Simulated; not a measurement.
# Emission and its phonon sideband, S = 52.6

A model of a colour centre with displaced harmonic modes; the modes are chosen for illustration and stand for no material. The left panel shows six vibrations and how strongly an electronic transition excites each, the right one the spectrum that follows, at 0 K, 77 K and 300 K. The transition without any vibration lies at 3.741 eV (dashed).

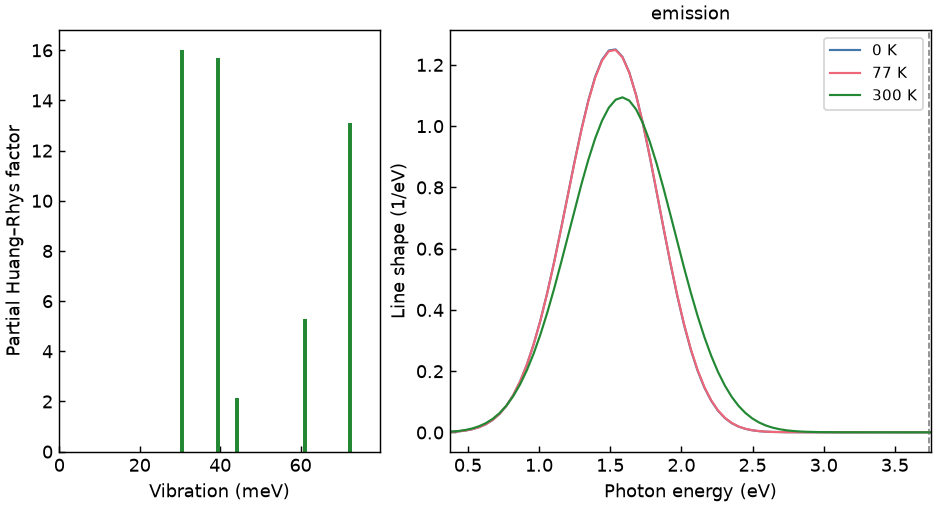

The Huang–Rhys factors add up to 52.57, the mean number of quanta that the transition leaves behind at low temperature. The mode at 72.4 meV carries the largest part of the relaxation energy, which is 2.50 eV in all. At absolute zero the zero-phonon line has a share exp(−52.57) = 1.5 × 10⁻²³ of the line shape, before the factor of the photon energy that emission and absorption add, so the spectrum is all sideband. From 0 K to 300 K the emission's width at half height goes from 720 to 816 meV.

Unless a measurement is named, the values are calculated.

The run (sum-sidebands (post-processing)) took 3.4 s on 1 thread of Arm Neoverse N1, shared host.
